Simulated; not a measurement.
```sh
dft run in.yaml --threads 2 --pin off --events-out ev --progress --plain --max-ram 4352MiB
```

```yaml
crystal:
  periodic: [false, false, false]
  atoms:
    - {symbol: F, position_ang: [1.770235, -1.207586, 0.591100]}
    - {symbol: Si, position_ang: [0.310311, -0.806355, 0.116849]}
    - {symbol: F, position_ang: [-0.440240, -2.201796, 0.079890]}
    - {symbol: Si, position_ang: [-0.523746, 1.239708, 0.129529]}
    - {symbol: H, position_ang: [-0.279373, 0.249389, 1.443536]}
    - {symbol: H, position_ang: [-1.757288, 0.351432, -0.056340]}
basis:
  gaussian: {orbitals: def2-TZVPP}
hamiltonian: {xc: {name: B3LYP}, dispersion: d4}
```

Describe the molecule in this file.

The molecule is F₂H₂Si₂. The point group is C1. Coordination, clear cases only: 1 Si trigonal pyramidal.

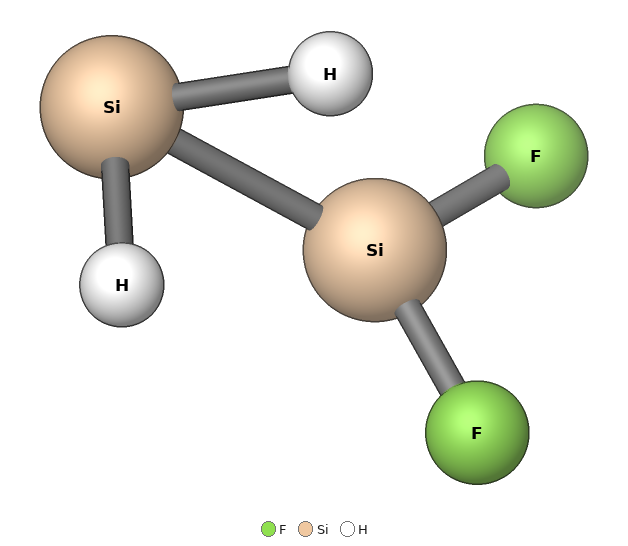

A run of the B3LYP-D4/def2-TZVPP calculation behind this (6 atoms in its input) needed 5.5 s of wall time on 2 threads of Intel Xeon at 2.5 GHz. The host was shared with other jobs. The program was a development build.
